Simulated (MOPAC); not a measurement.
## Geometry relaxation, with input and output: C$_{3}$H$_{4}$P (charge −1) (part 1 of 2)

The run: geometry relaxation of C$_{3}$H$_{4}$P, charge −1. Method and program: PM6-ORG, closed shell, dispersion built in (MOPAC 23.2.5).

The geometry comes from this level: GFN2-xTB.

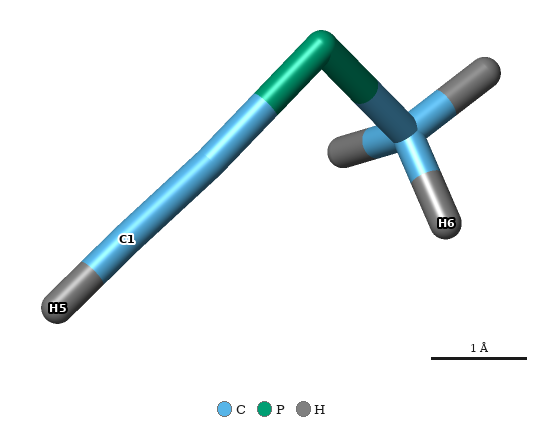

The starting structure (stick view, seen at a tilt; atoms are numbered from 1 in the order of the input).

## Input file (calc.py)
```python
from ase.calculators.mopac import MOPAC
from ase.optimize import BFGS
from ase import Atoms

mol = Atoms(
    ['C', 'C', 'P', 'C', 'H', 'H', 'H', 'H'],
    positions=[
        [2.250290, 0.105100, 0.374520],
        [1.157020, -0.414890, 0.408330],
        [-0.343370, -1.274860, 0.517240],
        [-1.395370, 0.056530, -0.290150],
        [3.183920, 0.591540, 0.336310],
        [-1.360520, 0.987510, 0.280570],
        [-1.067140, 0.253860, -1.313760],
        [-2.424820, -0.304780, -0.313060],
    ],
)
calc = MOPAC(label="job", method="PM6-ORG", task="1SCF GRADIENTS THREADS=1 AUX(PRECISION=6)", charge=-1)
mol.calc = calc
opt = BFGS(mol, trajectory="opt.traj")
done = opt.run(fmax=0.05, steps=80)
print("converged:", done)
e = mol.get_potential_energy()
print("energy / eV: %.6f" % e)
homo, lumo = calc.get_homo_lumo_levels()
print(f"HOMO {homo:.3f} eV, LUMO {lumo:.3f} eV, gap {lumo - homo:.3f} eV")
print("heat of formation (kcal/mol): %.4f" % (calc.get_final_heat_of_formation() / 0.0433641153))
print("final positions (A):")
for atom in mol:
    print(f"{atom.symbol:2s} {atom.x:11.6f} {atom.y:11.6f} {atom.z:11.6f}")
```

Hardware: 1 thread of Arm Neoverse N1, 90 GiB of memory available, shared host.

Command:
```bash
export ASE_MOPAC_COMMAND="mopac PREFIX.mop > /dev/null 2>&1"
python calc.py
```

## What the program printed
```
Step          Energy          fmax
BFGS:    0         2.652535        1.192427
BFGS:    1         2.627082        0.752390
BFGS:    2         2.607763        1.302481
BFGS:    3         2.601914        0.479213
BFGS:    4         2.591625        0.539560
BFGS:    5         4.939158       15.205352
BFGS:    6         3.562782       15.267845
BFGS:    7         2.699943        6.554322
BFGS:    8         2.678829        2.238989
BFGS:    9         2.640328        1.830648
BFGS:   10         2.684934        8.425962
BFGS:   11         2.607599        1.323071
BFGS:   12         2.597325        1.126385
BFGS:   13         2.618323        4.543479
BFGS:   14         2.587667        0.739980
BFGS:   15         2.584605        0.487767
BFGS:   16         2.582431        0.781618
BFGS:   17         2.581390        0.516499
BFGS:   18         2.579724        0.362063
BFGS:   19         2.578264        0.351141
BFGS:   20         2.577155        0.345136
BFGS:   21         2.575901        0.272103
BFGS:   22         2.574890        0.256200
BFGS:   23         2.573864        0.261253
BFGS:   24         2.572480        0.261115
BFGS:   25         2.570399        0.241684
BFGS:   26         2.568098        0.199191
BFGS:   27         2.566605        0.149915
BFGS:   28         2.565744        0.132288
BFGS:   29         2.565016        0.171680
BFGS:   30         2.564359        0.166964
BFGS:   31         2.563842        0.117587
BFGS:   32         2.563622        0.078001
BFGS:   33         2.563545        0.080894
BFGS:   34         2.563494        0.080008
BFGS:   35         2.563436        0.079051
BFGS:   36         2.563383        0.078313
BFGS:   37         2.563346        0.074980
BFGS:   38         2.563325        0.071669
BFGS:   39         2.563312        0.070602
BFGS:   40         2.563299        0.071115
BFGS:   41         2.563286        0.072564
BFGS:   42         2.563261        0.075181
BFGS:   43         2.563216        0.078672
BFGS:   44         2.563140        0.080186
BFGS:   45         2.563052        0.073627
BFGS:   46         2.562996        0.060995
BFGS:   47         2.562976        0.054517
BFGS:   48         2.562957        0.054874
BFGS:   49         2.562915        0.065110
BFGS:   50         2.562818        0.079999
BFGS:   51         2.562636        0.087587
BFGS:   52         2.562413        0.061752
BFGS:   53         2.562269        0.027171
converged: True
energy / eV: 2.562269
HOMO -1.023 eV, LUMO 7.155 eV, gap 8.177 eV
heat of formation (kcal/mol): 59.0873
final positions (A):
C     2.362152    0.185704    0.365314
C     1.207346   -0.394616    0.413182
P    -0.280726   -1.232510    0.517112
C    -1.460609    0.023097   -0.290501
H     3.279719    0.652368    0.327840
H    -1.473443    0.963576    0.264015
H    -1.177615    0.228840   -1.324514
H    -2.456809   -0.426449   -0.272448
```

## Trajectory as extended XYZ (Å, eV, eV/Å), 54 frames, from step=0 to step=53
```
8
Properties=species:S:1:pos:R:3:forces:R:3 step=0 energy=2.65253
C     2.2503    0.1051    0.3745    0.9871   0.6628  -0.0908
C     1.1570   -0.4149    0.4083   -0.2561  -0.5993   0.2157
P    -0.3434   -1.2749    0.5172    0.3180  -0.0452   0.0801
C    -1.3954    0.0565   -0.2902   -0.4455   0.2179  -0.1906
H     3.1839    0.5915    0.3363   -0.4927  -0.2987   0.0270
H    -1.3605    0.9875    0.2806   -0.0148   0.0442  -0.0107
H    -1.0671    0.2539   -1.3138   -0.0127   0.0305  -0.0200
H    -2.4248   -0.3048   -0.3131   -0.0833  -0.0121  -0.0107
8
Properties=species:S:1:pos:R:3:forces:R:3 step=1 energy=2.62708
C     2.2644    0.1146    0.3732    0.5789   0.3937  -0.0549
C     1.1534   -0.4235    0.4114   -0.4091  -0.6018   0.1912
P    -0.3388   -1.2755    0.5184    0.1006  -0.0074   0.0211
C    -1.4017    0.0596   -0.2929   -0.1971   0.1085  -0.0855
H     3.1769    0.5873    0.3367    0.1573   0.0559  -0.0051
H    -1.3607    0.9881    0.2804   -0.0332   0.0509  -0.0127
H    -1.0673    0.2543   -1.3140   -0.0274   0.0353  -0.0376
H    -2.4260   -0.3050   -0.3132   -0.1700  -0.0351  -0.0165
8
Properties=species:S:1:pos:R:3:forces:R:3 step=2 energy=2.60776
C     2.2933    0.1341    0.3705   -1.1637  -0.5831   0.0480
C     1.1378   -0.4488    0.4197    0.7763   0.1320   0.0844
P    -0.3322   -1.2762    0.5199   -0.4673  -0.0929  -0.0480
C    -1.4127    0.0654   -0.2976    0.0903  -0.0737   0.0588
H     3.1765    0.5858    0.3368    1.0870   0.5648  -0.0514
H    -1.3619    0.9902    0.2799   -0.0611   0.0538  -0.0186
H    -1.0683    0.2557   -1.3154   -0.0532   0.0393  -0.0519
H    -2.4322   -0.3062   -0.3138   -0.2083  -0.0401  -0.0214
8
Properties=species:S:1:pos:R:3:forces:R:3 step=3 energy=2.60191
C     2.2782    0.1252    0.3715    0.2877   0.1740  -0.0170
C     1.1474   -0.4408    0.4180   -0.2239  -0.4007   0.1378
P    -0.3368   -1.2767    0.5193   -0.1838  -0.0250  -0.0250
C    -1.4094    0.0635   -0.2961   -0.0246  -0.0110   0.0043
H     3.1827    0.5893    0.3365    0.4068   0.2096  -0.0235
H    -1.3620    0.9900    0.2799   -0.0507   0.0460  -0.0192
H    -1.0684    0.2556   -1.3154   -0.0458   0.0355  -0.0386
H    -2.4317   -0.3061   -0.3138   -0.1657  -0.0285  -0.0187
8
Properties=species:S:1:pos:R:3:forces:R:3 step=4 energy=2.59163
C     2.2824    0.1286    0.3710    0.4510   0.2316  -0.0138
C     1.1465   -0.4484    0.4212   -0.3256  -0.4117   0.1248
P    -0.3392   -1.2776    0.5192   -0.1943  -0.0214  -0.0287
C    -1.4118    0.0642   -0.2968   -0.0168  -0.0238   0.0107
H     3.1892    0.5925    0.3362    0.3248   0.1761  -0.0233
H    -1.3629    0.9910    0.2796   -0.0537   0.0338  -0.0245
H    -1.0692    0.2563   -1.3161   -0.0521   0.0312  -0.0267
H    -2.4350   -0.3066   -0.3142   -0.1333  -0.0157  -0.0184
8
Properties=species:S:1:pos:R:3:forces:R:3 step=5 energy=4.93916
C     2.3556    0.2018    0.3577  -10.1901  -7.7238   1.5333
C     1.1432   -0.6314    0.5016   12.2733   8.8253  -1.6384
P    -0.3945   -1.3010    0.5186   -0.0451   0.4308  -0.1996
C    -1.4717    0.0854   -0.3166    0.0570  -0.4047   0.1616
H     3.3625    0.6744    0.3279   -2.4807  -1.1201   0.0401
H    -1.3851    1.0184    0.2719   -0.1629  -0.3202  -0.1916
H    -1.0881    0.2756   -1.3378   -0.2624  -0.0871   0.3230
H    -2.5218   -0.3232   -0.3232    0.8110   0.3998  -0.0285
8
Properties=species:S:1:pos:R:3:forces:R:3 step=6 energy=3.56278
C     2.1782    0.1095    0.3626   13.4811   7.1346  -0.6820
C     1.2088   -0.4914    0.4509   -8.8989  -5.0103   0.5909
P    -0.3403   -1.2855    0.5224   -0.4302   0.1804  -0.1654
C    -1.4293    0.0798   -0.3061   -0.2016  -0.5020   0.1404
H     3.2952    0.6377    0.3345   -4.5082  -1.9605   0.0346
H    -1.3641    1.0079    0.2833   -0.0997  -0.1626  -0.1578
H    -1.0665    0.2641   -1.3316   -0.1770  -0.0087   0.2322
H    -2.4820   -0.3221   -0.3160    0.8346   0.3292   0.0071
8
Properties=species:S:1:pos:R:3:forces:R:3 step=7 energy=2.69994
C     2.3093    0.1551    0.3677   -4.9469  -3.4446   0.6128
C     1.1873   -0.5298    0.4646    5.3527   3.7242  -0.6614
P    -0.3715   -1.2872    0.5171    0.4508   0.3747  -0.0862
C    -1.4484    0.0733   -0.3075    0.2553  -0.0790   0.0868
H     3.2648    0.6284    0.3318   -1.1141  -0.4724   0.0056
H    -1.3767    1.0072    0.2743   -0.1238  -0.2064  -0.1392
H    -1.0813    0.2681   -1.3284   -0.1848  -0.0459   0.1918
H    -2.4836   -0.3151   -0.3196    0.3108   0.1493  -0.0103
8
Properties=species:S:1:pos:R:3:forces:R:3 step=8 energy=2.67883
C     2.2780    0.1419    0.3677    2.1168   0.7269   0.0628
C     1.2064   -0.5140    0.4609   -1.1733  -0.1830  -0.1303
P    -0.3598   -1.2829    0.5173    0.3585   0.3323  -0.0849
C    -1.4432    0.0740   -0.3067    0.1727  -0.1530   0.0944
H     3.2548    0.6231    0.3326   -1.6066  -0.6861   0.0107
H    -1.3749    1.0065    0.2752   -0.1153  -0.1719  -0.1287
H    -1.0794    0.2674   -1.3282   -0.1721  -0.0316   0.1734
H    -2.4819   -0.3160   -0.3189    0.4193   0.1664   0.0025
8
Properties=species:S:1:pos:R:3:forces:R:3 step=9 energy=2.64033
C     2.2876    0.1446    0.3685    1.7383   0.5707   0.0622
C     1.2069   -0.5172    0.4624   -1.2326  -0.2099  -0.1296
P    -0.3554   -1.2793    0.5165    0.2798   0.2632  -0.0680
C    -1.4436    0.0739   -0.3067    0.1740  -0.1526   0.0937
H     3.2455    0.6192    0.3324   -1.1068  -0.4504  -0.0017
H    -1.3771    1.0061    0.2735   -0.1113  -0.1445  -0.1100
H    -1.0820    0.2680   -1.3274   -0.1593  -0.0267   0.1436
H    -2.4820   -0.3153   -0.3192    0.4178   0.1503   0.0098
8
Properties=species:S:1:pos:R:3:forces:R:3 step=10 energy=2.68493
C     2.3247    0.1512    0.3733   -7.1072  -4.4765   0.6675
C     1.1968   -0.5283    0.4655    6.2933   4.2574  -0.7182
P    -0.3392   -1.2653    0.5130   -0.1719  -0.0980   0.0124
C    -1.4430    0.0715   -0.3056    0.2049  -0.0610   0.0646
H     3.2174    0.6089    0.3312    0.6802   0.3938  -0.0514
H    -1.3867    1.0034    0.2665   -0.0849  -0.0453  -0.0335
H    -1.0935    0.2700   -1.3240   -0.0964  -0.0133   0.0249
H    -2.4763   -0.3113   -0.3200    0.2820   0.0429   0.0337
8
Properties=species:S:1:pos:R:3:forces:R:3 step=11 energy=2.60760
C     2.2962    0.1427    0.3713    1.2631   0.3900   0.0546
C     1.2069   -0.5169    0.4623   -1.1571  -0.1818  -0.1286
P    -0.3461   -1.2723    0.5150    0.0960   0.1010  -0.0285
C    -1.4418    0.0725   -0.3058    0.1836  -0.1048   0.0770
H     3.2312    0.6141    0.3318   -0.5152  -0.1843  -0.0109
H    -1.3815    1.0047    0.2703   -0.0942  -0.0946  -0.0721
H    -1.0873    0.2688   -1.3257   -0.1243  -0.0192   0.0858
H    -2.4776   -0.3134   -0.3193    0.3482   0.0937   0.0227
8
Properties=species:S:1:pos:R:3:forces:R:3 step=12 energy=2.59733
C     2.3003    0.1422    0.3725    1.0802   0.3146   0.0542
C     1.2050   -0.5194    0.4630   -1.0094  -0.1069  -0.1349
P    -0.3421   -1.2696    0.5144   -0.0334   0.0180  -0.0148
C    -1.4407    0.0722   -0.3054    0.1593  -0.1006   0.0695
H     3.2283    0.6135    0.3314   -0.3492  -0.1121  -0.0123
H    -1.3842    1.0045    0.2687   -0.0827  -0.0739  -0.0545
H    -1.0903    0.2695   -1.3255   -0.1058  -0.0171   0.0642
H    -2.4761   -0.3130   -0.3192    0.3410   0.0781   0.0286
8
Properties=species:S:1:pos:R:3:forces:R:3 step=13 energy=2.61832
C     2.3197    0.1401    0.3782   -3.7832  -2.4382   0.3720
C     1.1949   -0.5279    0.4649    3.6939   2.6045  -0.4634
P    -0.3332   -1.2627    0.5128   -0.3767  -0.2233   0.0310
C    -1.4363    0.0706   -0.3039    0.0804  -0.0362   0.0263
H     3.2223    0.6143    0.3293    0.2090   0.1246  -0.0158
H    -1.3962    1.0045    0.2621   -0.0307  -0.0191   0.0067
H    -1.1035    0.2727   -1.3250   -0.0311  -0.0188   0.0007
H    -2.4676   -0.3116   -0.3183    0.2384   0.0065   0.0425
8
Properties=species:S:1:pos:R:3:forces:R:3 step=14 energy=2.58767
C     2.3056    0.1400    0.3749    0.7219   0.1512   0.0599
C     1.2025   -0.5198    0.4628   -0.7125   0.0378  -0.1441
P    -0.3404   -1.2681    0.5140   -0.0805  -0.0295  -0.0019
C    -1.4386    0.0715   -0.3047    0.1319  -0.0723   0.0526
H     3.2264    0.6140    0.3306   -0.2093  -0.0622  -0.0084
H    -1.3886    1.0045    0.2664   -0.0609  -0.0563  -0.0329
H    -1.0951    0.2705   -1.3254   -0.0763  -0.0183   0.0434
H    -2.4719   -0.3126   -0.3186    0.2857   0.0496   0.0313
8
Properties=species:S:1:pos:R:3:forces:R:3 step=15 energy=2.58460
C     2.3082    0.1389    0.3760    0.4447   0.0068   0.0722
C     1.2010   -0.5206    0.4629   -0.4174   0.1957  -0.1593
P    -0.3398   -1.2678    0.5140   -0.1060  -0.0441   0.0000
C    -1.4375    0.0714   -0.3045    0.1104  -0.0683   0.0463
H     3.2269    0.6149    0.3302   -0.1883  -0.0613  -0.0046
H    -1.3910    1.0048    0.2653   -0.0489  -0.0498  -0.0230
H    -1.0977    0.2712   -1.3256   -0.0613  -0.0197   0.0365
H    -2.4701   -0.3127   -0.3182    0.2668   0.0406   0.0320
8
Properties=species:S:1:pos:R:3:forces:R:3 step=16 energy=2.58243
C     2.3139    0.1361    0.3788   -0.3463  -0.4145   0.1107
C     1.1981   -0.5215    0.4628    0.4030   0.6383  -0.2028
P    -0.3400   -1.2680    0.5139   -0.1119  -0.0423  -0.0018
C    -1.4354    0.0712   -0.3041    0.0727  -0.0550   0.0333
H     3.2292    0.6172    0.3293   -0.1788  -0.0784   0.0055
H    -1.3966    1.0057    0.2629   -0.0220  -0.0450  -0.0062
H    -1.1036    0.2728   -1.3266   -0.0305  -0.0252   0.0307
H    -2.4656   -0.3135   -0.3171    0.2139   0.0221   0.0306
8
Properties=species:S:1:pos:R:3:forces:R:3 step=17 energy=2.58139
C     2.3133    0.1357    0.3789   -0.0615  -0.2474   0.0893
C     1.1988   -0.5205    0.4625    0.1174   0.4693  -0.1809
P    -0.3404   -1.2684    0.5140   -0.0862  -0.0236  -0.0055
C    -1.4354    0.0713   -0.3041    0.0750  -0.0575   0.0351
H     3.2295    0.6171    0.3294   -0.2031  -0.0910   0.0069
H    -1.3968    1.0059    0.2630   -0.0217  -0.0481  -0.0082
H    -1.1036    0.2728   -1.3268   -0.0311  -0.0257   0.0341
H    -2.4654   -0.3139   -0.3168    0.2111   0.0240   0.0292
8
Properties=species:S:1:pos:R:3:forces:R:3 step=18 energy=2.57972
C     2.3149    0.1329    0.3807    0.2025  -0.0704   0.0583
C     1.1993   -0.5183    0.4617   -0.1264   0.3033  -0.1521
P    -0.3412   -1.2691    0.5141   -0.0316   0.0252  -0.0174
C    -1.4344    0.0717   -0.3042    0.0611  -0.0596   0.0338
H     3.2317    0.6180    0.3292   -0.2619  -0.1332   0.0159
H    -1.4004    1.0069    0.2621   -0.0066  -0.0559  -0.0060
H    -1.1072    0.2737   -1.3282   -0.0174  -0.0306   0.0430
H    -2.4626   -0.3158   -0.3154    0.1802   0.0213   0.0246
8
Properties=species:S:1:pos:R:3:forces:R:3 step=19 energy=2.57826
C     2.3187    0.1285    0.3839    0.3342   0.0466   0.0287
C     1.1998   -0.5155    0.4606   -0.2371   0.2031  -0.1280
P    -0.3410   -1.2691    0.5140    0.0123   0.0736  -0.0310
C    -1.4330    0.0722   -0.3042    0.0361  -0.0579   0.0288
H     3.2345    0.6190    0.3290   -0.3029  -0.1752   0.0286
H    -1.4071    1.0088    0.2601    0.0185  -0.0666  -0.0006
H    -1.1138    0.2755   -1.3304    0.0064  -0.0383   0.0549
H    -2.4581   -0.3194   -0.3130    0.1325   0.0148   0.0184
8
Properties=species:S:1:pos:R:3:forces:R:3 step=20 energy=2.57715
C     2.3231    0.1246    0.3870    0.3292   0.0830   0.0100
C     1.2005   -0.5128    0.4598   -0.2343   0.1752  -0.1151
P    -0.3394   -1.2675    0.5135    0.0189   0.0918  -0.0379
C    -1.4320    0.0728   -0.3044    0.0132  -0.0548   0.0237
H     3.2365    0.6188    0.3291   -0.2881  -0.1863   0.0376
H    -1.4140    1.0105    0.2580    0.0403  -0.0739   0.0051
H    -1.1207    0.2772   -1.3326    0.0275  -0.0445   0.0632
H    -2.4541   -0.3235   -0.3103    0.0932   0.0096   0.0134
8
Properties=species:S:1:pos:R:3:forces:R:3 step=21 energy=2.57590
C     2.3293    0.1205    0.3905    0.2305   0.0707  -0.0041
C     1.2017   -0.5092    0.4587   -0.1675   0.1848  -0.1075
P    -0.3361   -1.2638    0.5122   -0.0065   0.0818  -0.0378
C    -1.4317    0.0735   -0.3048   -0.0095  -0.0518   0.0188
H     3.2384    0.6170    0.3300   -0.2115  -0.1656   0.0435
H    -1.4224    1.0123    0.2554    0.0608  -0.0773   0.0119
H    -1.1292    0.2793   -1.3351    0.0484  -0.0493   0.0677
H    -2.4499   -0.3296   -0.3068    0.0554   0.0065   0.0075
8
Properties=species:S:1:pos:R:3:forces:R:3 step=22 energy=2.57489
C     2.3342    0.1183    0.3927    0.1104   0.0282  -0.0073
C     1.2029   -0.5055    0.4575   -0.0967   0.2117  -0.1071
P    -0.3326   -1.2591    0.5105   -0.0472   0.0452  -0.0285
C    -1.4327    0.0740   -0.3053   -0.0177  -0.0521   0.0180
H     3.2398    0.6139    0.3314   -0.1100  -0.1211   0.0425
H    -1.4284    1.0133    0.2537    0.0670  -0.0725   0.0165
H    -1.1353    0.2804   -1.3367    0.0563  -0.0490   0.0634
H    -2.4480   -0.3354   -0.3038    0.0377   0.0095   0.0026
8
Properties=species:S:1:pos:R:3:forces:R:3 step=23 energy=2.57386
C     2.3383    0.1178    0.3938    0.0158  -0.0143  -0.0048
C     1.2039   -0.5009    0.4560   -0.0543   0.2310  -0.1092
P    -0.3295   -1.2536    0.5085   -0.0845  -0.0057  -0.0120
C    -1.4350    0.0743   -0.3060   -0.0127  -0.0543   0.0204
H     3.2420    0.6096    0.3337   -0.0106  -0.0695   0.0374
H    -1.4323    1.0134    0.2526    0.0605  -0.0615   0.0186
H    -1.1393    0.2808   -1.3375    0.0524  -0.0446   0.0524
H    -2.4480   -0.3414   -0.3011    0.0333   0.0189  -0.0027
8
Properties=species:S:1:pos:R:3:forces:R:3 step=24 energy=2.57248
C     2.3426    0.1184    0.3943   -0.0432  -0.0446  -0.0004
C     1.2044   -0.4933    0.4532   -0.0409   0.2333  -0.1098
P    -0.3265   -1.2467    0.5057   -0.1067  -0.0649   0.0112
C    -1.4392    0.0741   -0.3068    0.0023  -0.0568   0.0249
H     3.2469    0.6034    0.3376    0.0733  -0.0202   0.0303
H    -1.4357    1.0128    0.2520    0.0421  -0.0464   0.0177
H    -1.1429    0.2805   -1.3379    0.0371  -0.0372   0.0367
H    -2.4497   -0.3492   -0.2979    0.0360   0.0368  -0.0106
8
Properties=species:S:1:pos:R:3:forces:R:3 step=25 energy=2.57040
C     2.3488    0.1201    0.3944   -0.0636  -0.0562   0.0037
C     1.2042   -0.4796    0.4477   -0.0424   0.2137  -0.1047
P    -0.3235   -1.2373    0.5018   -0.0987  -0.1232   0.0400
C    -1.4463    0.0732   -0.3079    0.0251  -0.0594   0.0309
H     3.2576    0.5936    0.3442    0.1180   0.0141   0.0226
H    -1.4401    1.0116    0.2515    0.0100  -0.0297   0.0127
H    -1.1475    0.2796   -1.3384    0.0083  -0.0277   0.0187
H    -2.4531   -0.3612   -0.2932    0.0434   0.0684  -0.0240
8
Properties=species:S:1:pos:R:3:forces:R:3 step=26 energy=2.56810
C     2.3565    0.1223    0.3944   -0.0393  -0.0424   0.0047
C     1.2029   -0.4606    0.4398   -0.0324   0.1750  -0.0894
P    -0.3209   -1.2277    0.4977   -0.0473  -0.1407   0.0585
C    -1.4550    0.0715   -0.3090    0.0454  -0.0608   0.0361
H     3.2742    0.5819    0.3530    0.0735   0.0070   0.0172
H    -1.4462    1.0100    0.2509   -0.0244  -0.0224   0.0036
H    -1.1538    0.2782   -1.3391   -0.0252  -0.0220   0.0096
H    -2.4575   -0.3756   -0.2876    0.0496   0.1062  -0.0404
```

The MOPAC run behind this (8 atoms in its input) took 3 s of wall time on one thread of Arm Neoverse N1. The machine was shared with other jobs.
